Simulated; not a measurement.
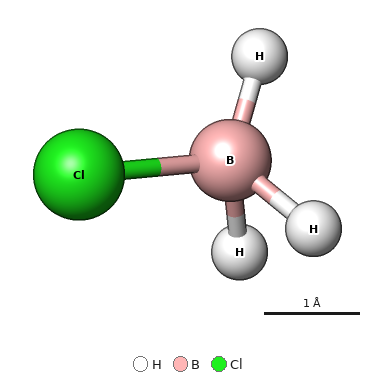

The structure as given in the input (ball-and-stick view, seen at a tilt). Bond lengths as drawn: B–Cl 1.84 Å and B–H 1.19 to 1.27 Å.

## Run report: BH3Cl, nudged elastic band

The run: nudged elastic band of BH3Cl, multiplicity 2. Method and program: UKS PBE-D4/6-31G.

It belongs to a series of runs on one base structure; here: band between the two ends.

## The input
```yaml
crystal:
  periodic: [false, false, false]
  atoms:
    - { symbol: H, position_ang: [-0.549637, -0.562885, 0.91662] }
    - { symbol: B, position_ang: [0.130202, 0.086813, 0.068359] }
    - { symbol: Cl, position_ang: [0.26196, -0.903407, -1.477826] }
    - { symbol: H, position_ang: [1.11801, 0.648716, 0.430272] }
    - { symbol: H, position_ang: [-0.960535, 0.730662, 0.062575] }
magnetization:
  spin_polarized: true
  initial_magnetization: 1
basis:
  gaussian: { orbitals: "6-31G" }
hamiltonian:
  xc: pbe
  dispersion: d4
neb:
  order_check: false
  images: 5
  f_tol: 0.05
  max_iterations: 60
  final_atoms:
    - { symbol: H, position_ang: [-1.13683537, -2.90252685, 1.75477553] }
    - { symbol: B, position_ang: [0.3159628, 0.8933418, -0.40346317] }
    - { symbol: Cl, position_ang: [-0.01001994, -0.83476333, -0.7691358] }
    - { symbol: H, position_ang: [1.36736894, 1.15950293, 0.10027892] }
    - { symbol: H, position_ang: [-0.53647643, 1.68434445, -0.68245549] }
  initial_path:
    images:
      - { positions_ang: [[-0.549637, -0.562885, 0.91662], [0.130202, 0.086813, 0.068359], [0.26196, -0.903407, -1.477826], [1.11801, 0.648716, 0.430272], [-0.960535, 0.730662, 0.062575]] }
      - { positions_ang: [[-0.48100903, -0.7190455, 0.80662824], [0.10115683, 0.17062055, 0.0746967], [0.21204385, -0.94766996, -1.35847901], [1.10712887, 0.66759968, 0.44168134], [-0.93932053, 0.82839423, 0.03547273]] }
      - { positions_ang: [[-0.41238106, -0.875206, 0.69663647], [0.07211167, 0.25442811, 0.08103439], [0.16212771, -0.99193292, -1.23913202], [1.09624774, 0.68648335, 0.45309068], [-0.91810605, 0.92612645, 0.00837046]] }
      - { positions_ang: [[-0.3437531, -1.0313665, 0.58664471], [0.0430665, 0.33823566, 0.08737209], [0.11221156, -1.03619587, -1.11978502], [1.08536661, 0.70536703, 0.46450003], [-0.89689158, 1.02385868, -0.01873181]] }
      - { positions_ang: [[-0.60811385, -1.65508662, 0.97602165], [0.13403193, 0.52327104, -0.07623966], [0.07146773, -0.96905169, -1.00290195], [1.17936739, 0.85674566, 0.34309299], [-0.7767532, 1.2440206, -0.23997303]] }
      - { positions_ang: [[-0.87247461, -2.27880673, 1.36539859], [0.22499736, 0.70830642, -0.23985141], [0.0307239, -0.90190751, -0.88601887], [1.27336817, 1.00812429, 0.22168596], [-0.65661481, 1.46418253, -0.46121426]] }
      - { positions_ang: [[-1.13683537, -2.90252685, 1.75477553], [0.3159628, 0.8933418, -0.40346317], [-0.01001994, -0.83476333, -0.7691358], [1.36736894, 1.15950293, 0.10027892], [-0.53647643, 1.68434445, -0.68245549]] }
```

Hardware: 1 thread of Arm Neoverse V2, 24 GiB of memory available, shared host.

Command:
```bash
dft run input.yaml --threads 1 --pin off --max-ram 2048MiB --backend cpu --events-out ev --progress --plain --runs-dir out
```

## Log
```
Engine: dft, aarch64-unknown-linux-gnu
Functional definition: PBE
  parameter kappa = 0.804
  parameter beta = 0.06672455060314922
  exchange = pbe_x(kappa = kappa, mu = beta*pi^2/3)
  correlation = pbe_c(beta = beta)
386 factors; integrals over basis functions are off by at most 2.1e-4 eV
mean field evaluation 1: about -13236.4474 eV, gradient 1.6e1 eV
mean field evaluation 2: about -13233.9364 eV, gradient 2.4e1 eV
mean field evaluation 4: about -13238.6338 eV, gradient 1.6e0 eV
mean field evaluation 8: about -13238.6526 eV, gradient 1.3e-2 eV
mean field evaluation 16: about -13237.0426 eV, gradient 1.8e0 eV
mean field -13238.65255166 eV, -486.5115077925 hartree, gradient 4.5e-5 eV, S^2 0.751536; 1 other end points of the search recorded, 0 dependent functions left out
the calculation of the forces begins
reference -13238.65257343 eV, -486.5115085926 hartree; 13, 12 occupied and 15, 16 virtual orbitals, 386 factors
387 factors; integrals over basis functions are off by at most 2.3e-4 eV
mean field evaluation 32: about -13237.7917 eV, gradient 4.0e-5 eV
mean field -13237.79173869 eV, -486.4798734995 hartree, gradient 4.0e-5 eV, S^2 0.750004; 0 other end points of the search recorded, 0 dependent functions left out
[... from here on the field's lines of each further geometry are left out, up to the last ...]
NEB iter   1: max|band force component| = 2.739e0 eV/Å  barrier→ = 1.2883 eV  barrier← = 0.4221 eV  Δτ_max = 0.1964 Å  (192 SCF iters)
NEB iter   2: max|band force component| = 2.146e0 eV/Å  barrier→ = 1.0576 eV  barrier← = 0.1914 eV  Δτ_max = 0.2000 Å  (132 SCF iters)
NEB iter   3: max|band force component| = 1.558e0 eV/Å  barrier→ = 0.9759 eV  barrier← = 0.1098 eV  Δτ_max = 0.1990 Å  (131 SCF iters)
NEB iter   4: max|band force component| = 1.187e0 eV/Å  barrier→ = 0.9551 eV  barrier← = 0.0890 eV  Δτ_max = 0.1979 Å  (128 SCF iters)
NEB iter   5: max|band force component| = 1.019e0 eV/Å  barrier→ = 0.9202 eV  barrier← = 0.0541 eV  Δτ_max = 0.1997 Å  (126 SCF iters)
NEB iter   6: max|band force component| = 8.477e-1 eV/Å  barrier→ = 0.9107 eV  barrier← = 0.0446 eV  Δτ_max = 0.1984 Å  (128 SCF iters)
NEB iter   7: max|band force component| = 1.243e0 eV/Å  barrier→ = 0.8778 eV  barrier← = 0.0116 eV  Δτ_max = 0.0923 Å  (123 SCF iters)
NEB iter   8: max|band force component| = 5.624e-1 eV/Å  barrier→ = 0.8697 eV  barrier← = 0.0036 eV  Δτ_max = 0.1013 Å  (116 SCF iters)
NEB iter   9: max|band force component| = 7.335e-1 eV/Å  barrier→ = 0.8672 eV  barrier← = 0.0010 eV  Δτ_max = 0.0499 Å  (113 SCF iters)
NEB iter  10: max|band force component| = 1.699e-1 eV/Å  barrier→ = 0.8663 eV  barrier← = 0.0002 eV  CI = image 5  Δτ_max = 0.0894 Å  (111 SCF iters)
NEB iter  11: max|band force component| = 1.696e-1 eV/Å  barrier→ = 0.8662 eV  barrier← = 0.0001 eV  CI = image 5  Δτ_max = 0.1009 Å  (105 SCF iters)
NEB iter  12: max|band force component| = 9.696e-1 eV/Å  barrier→ = 0.8662 eV  barrier← = 0.0001 eV  CI = image 5  Δτ_max = 0.0497 Å  (109 SCF iters)
NEB iter  13: max|band force component| = 7.677e-2 eV/Å  barrier→ = 0.8662 eV  barrier← = 0.0000 eV  CI = image 5  Δτ_max = 0.0137 Å  (104 SCF iters)
the calculation of the forces begins
reference -13237.79348520 eV, -486.4799376825 hartree; 13, 12 occupied and 15, 16 virtual orbitals, 387 factors
387 factors; integrals over basis functions are off by at most 2.3e-4 eV
mean field -13237.79130673 eV, -486.4798576252 hartree, gradient 6.5e-5 eV, S^2 0.750003; 1 other end points of the search recorded, 0 dependent functions left out
the calculation of the forces begins
reference -13237.79133674 eV, -486.4798587280 hartree; 13, 12 occupied and 15, 16 virtual orbitals, 387 factors
NEB iter  14: max|band force component| = 3.990e-2 eV/Å  barrier→ = 0.8662 eV  barrier← = 0.0000 eV  CI = image 5  Δτ_max = 0.0000 Å  (220 SCF iters)
```

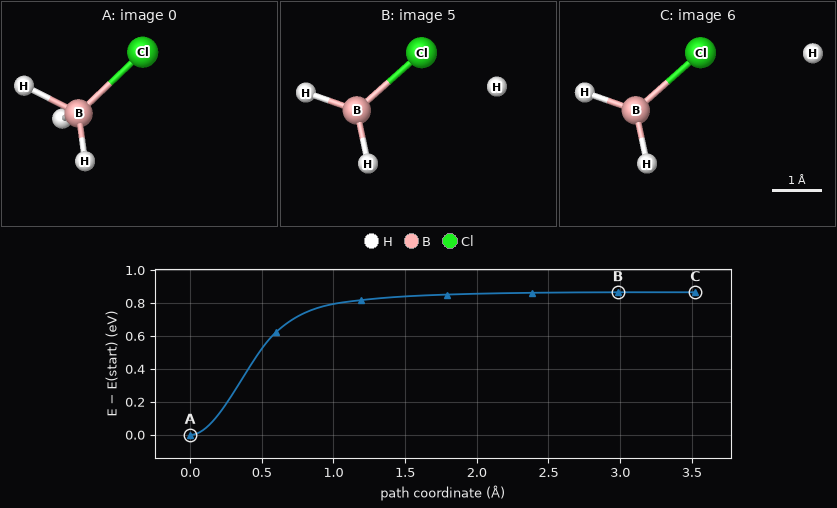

Images of the last band (counted from 0; ball-and-stick, seen at a tilt) above the energy along the path; the line is a cubic interpolation that uses the forces. The highest image is number 5, 0.866 eV above the start and 0.000 eV above the end (the climbing image); the end lies 0.866 eV above the start. The path is 3.52 Å long. The band converged in 14 iterations.

```
Total energy: -13237.83955937 eV, -486.4816308768 hartree
Atom 0 at    -1.043005    -2.647502     1.681760 Å, force    -0.000053     0.000385     0.000633 eV/Å
Atom 1 at     0.275413     0.820026    -0.348786 Å, force     0.001674     0.002467    -0.003718 eV/Å
Atom 2 at     0.123007    -0.811659    -1.084108 Å, force     0.000255     0.000608    -0.000055 eV/Å
Atom 3 at     1.299057     1.075810     0.214052 Å, force    -0.000689    -0.001995     0.001641 eV/Å
Atom 4 at    -0.654473     1.563223    -0.462919 Å, force    -0.001187    -0.001466     0.001500 eV/Å
Dipole moment:     0.017235     0.190917     0.088160 e Å
this run last wrote the band of iteration 14 to [file]
```

## The last band as extended XYZ (Å, eV, eV/Å)
```
5
Properties=species:S:1:pos:R:3:forces:R:3 image=0 energy=-13238.70573
H    -0.5496   -0.5629    0.9166    0.0019   0.0036   0.0059
B     0.1302    0.0868    0.0684    0.0028   0.0028   0.0058
Cl    0.2620   -0.9034   -1.4778   -0.0005  -0.0031  -0.0115
H     1.1180    0.6487    0.4303   -0.0006  -0.0020   0.0036
H    -0.9605    0.7307    0.0626   -0.0037  -0.0013  -0.0038
5
Properties=species:S:1:pos:R:3:forces:R:3 image=1 energy=-13238.08375
H    -0.4814   -0.9290    1.2138    0.2287   0.5199  -0.5281
B     0.0747    0.2865   -0.1025   -0.0752  -0.1948   0.2415
Cl    0.2679   -0.8517   -1.5148   -0.0252  -0.0686   0.0459
H     1.0861    0.5789    0.4760   -0.0530  -0.1338   0.1215
H    -0.9474    0.9152   -0.0725   -0.0753  -0.1228   0.1192
5
Properties=species:S:1:pos:R:3:forces:R:3 image=2 energy=-13237.88716
H    -0.6217   -1.3791    1.4901    0.0225   0.0750  -0.0387
B     0.1353    0.4455   -0.2296    0.0029  -0.0007   0.0199
Cl    0.2942   -0.7142   -1.5977    0.0055  -0.0086  -0.0228
H     1.1095    0.6508    0.4336   -0.0064  -0.0362   0.0206
H    -0.9174    0.9970   -0.0964   -0.0246  -0.0294   0.0210
5
Properties=species:S:1:pos:R:3:forces:R:3 image=3 energy=-13237.85355
H    -0.6720   -1.9461    1.5795    0.0032   0.0205  -0.0023
B     0.1555    0.6040   -0.2625    0.0005  -0.0424  -0.0375
Cl    0.2728   -0.6111   -1.5833    0.0042   0.0109  -0.0040
H     1.1291    0.7724    0.4111   -0.0168   0.0080   0.0170
H    -0.8854    1.1807   -0.1448    0.0089   0.0030   0.0268
5
Properties=species:S:1:pos:R:3:forces:R:3 image=4 energy=-13237.84268
H    -0.8949   -2.2911    1.6932    0.0011   0.0064  -0.0001
B     0.2243    0.7135   -0.3205   -0.0010  -0.0021   0.0028
Cl    0.2165   -0.7404   -1.3755    0.0018   0.0016  -0.0053
H     1.2114    0.9214    0.3216   -0.0010  -0.0027   0.0010
H    -0.7573    1.3966   -0.3188   -0.0010  -0.0031   0.0016
5
Properties=species:S:1:pos:R:3:forces:R:3 image=5 energy=-13237.83953
H    -1.0430   -2.6475    1.6818   -0.0001   0.0004   0.0006
B     0.2754    0.8200   -0.3488    0.0017   0.0025  -0.0037
Cl    0.1230   -0.8117   -1.0841    0.0003   0.0006  -0.0001
H     1.2991    1.0758    0.2141   -0.0007  -0.0020   0.0016
H    -0.6545    1.5632   -0.4629   -0.0012  -0.0015   0.0015
5
Properties=species:S:1:pos:R:3:forces:R:3 image=6 energy=-13237.83957
H    -1.1368   -2.9025    1.7548   -0.0006  -0.0012   0.0005
B     0.3160    0.8933   -0.4035   -0.0013   0.0011   0.0009
Cl   -0.0100   -0.8348   -0.7691    0.0006   0.0012   0.0000
H     1.3674    1.1595    0.1003    0.0005  -0.0001  -0.0011
H    -0.5365    1.6843   -0.6825    0.0008  -0.0011  -0.0004
```

## Results in brief

| quantity | value |
| --- | --- |
| outcome | converged |
| highest image above the start | 0.866 eV |
| highest image above the end | 0.000 eV |
| wall time | 53 s |
| peak memory | 0.18 GiB |

Whether the highest image is a saddle point, and of what order, was not checked.
